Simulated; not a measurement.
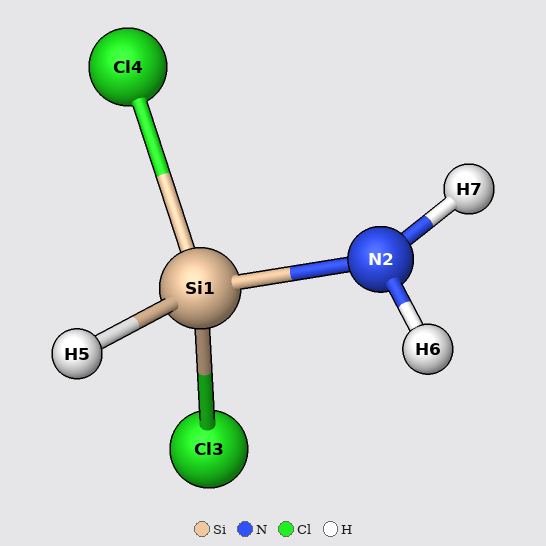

Sticks follow a distance rule. Harmonic vibrations computed with RKS PBE0-D4/def2-TZVP at a stationary point of the same level.

Q: Is this a minimum or a saddle point?

A: A minimum: no imaginary frequency, and the lowest mode lies at 127 cm⁻¹.

Q: List the wavenumbers.

A: 15 modes: 127, 199, 247, 295, 394, 510, 575, 724, 832, 898, 916, 1575, 2286, 3601, 3698 cm⁻¹.

Cost: the PBE0-D4/def2-TZVP vibrational analysis behind this (7 atoms in its input) needed 61 s of wall time on 4 threads of Arm Neoverse V1. The host was shared, so the time is rough. The program was a development build.
